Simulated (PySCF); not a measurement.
## Electronic structure of CH₅Br₂FSi₂ in real space

```yaml
atoms:
  - { symbol: F, position_ang: [-2.5611, -0.2083, -1.4107] }
  - { symbol: Si, position_ang: [-1.5305, 0.0032, -0.2004] }
  - { symbol: Br, position_ang: [-2.0066, 1.9961, 0.6028] }
  - { symbol: Br, position_ang: [-2.0947, -1.5194, 1.2844] }
  - { symbol: C, position_ang: [0.2419, -0.1531, -0.7807] }
  - { symbol: Si, position_ang: [1.5647, 0.0709, 0.5872] }
  - { symbol: H, position_ang: [0.3718, -1.1334, -1.2402] }
  - { symbol: H, position_ang: [0.4173, 0.5812, -1.5674] }
  - { symbol: H, position_ang: [2.8636, -0.0726, -0.0635] }
  - { symbol: H, position_ang: [1.3948, 1.4028, 1.1672] }
  - { symbol: H, position_ang: [1.3442, -0.9648, 1.5953] }
```

Geometry: GFN2-xTB.

Level of theory: wB97X-D/def2-SVPD, SCF density, gas phase (PySCF 2.14.0).

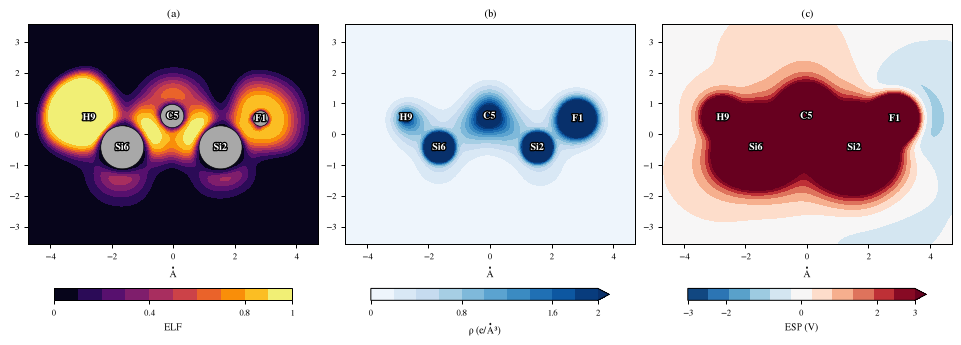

Figure 1. (a) ELF; (b) electron density; (c) electrostatic potential on the plane of atoms F1, Si2 and C5. Grey discs cover the atomic cores in the ELF map.

> Read the bonding off the picture.

The plane passes through F, Si, C and H nuclei. Si–F (1.60 Å): ρ is about 1.1 e/Å³ halfway; the ELF peaks at about 0.85 in the valence shell of F, 0.5 Å from its nucleus, and is about 0.45 at the midpoint. C–Si (1.87 Å): the density is about 0.98 e/Å³ at the midpoint; the ELF peaks at about 0.95 between the atoms; localised, covalent bonding. C–Si (1.92 Å): ρ at the midpoint is about 0.87 e/Å³; the ELF peaks at about 0.95 between the atoms; localised, covalent bonding. Si–H (1.46 Å): the density is about 0.8 e/Å³ at the midpoint; the ELF climbs to about 1 towards the hydrogen, as it does in any bond to H. The ELF also peaks beside F1, away from the bonds: lone-pair regions. In this plane, outside the dense part of the molecule, the potential is most negative (−0.9 V) near F1.

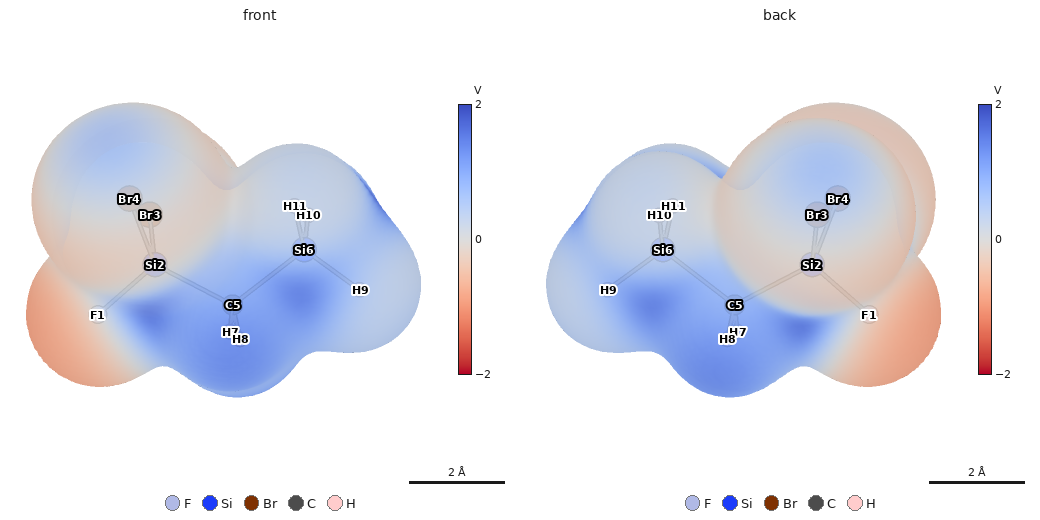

Figure 2. The electrostatic potential painted on the density surface at 0.002 e/bohr³, seen from the front and from behind; red is negative and blue positive.

> Which sites attract a positive test charge, and which a negative one?

A positive charge is drawn to the negative regions and a negative charge to the positive ones. The most negative region (about −0.9 V) lies over F1, the most positive (about +1.5 V) over Si2 and Si6. Br3 shows a σ-hole: about +0.7 V at the tip opposite its bond, against about −0.2 V on its flanks. Br4 shows a σ-hole: about +0.7 V at the tip opposite its bond, against about −0.3 V on its flanks.

> What dipole moment does the calculation give?

Its dipole moment is 2.43 D.

Timing: the TDDFT wB97X-D/def2-SVPD run behind this (11 atoms in its input) took 75 s on one thread of Arm Neoverse V1, with a peak memory of 0.87 GiB. The host was shared with other jobs.
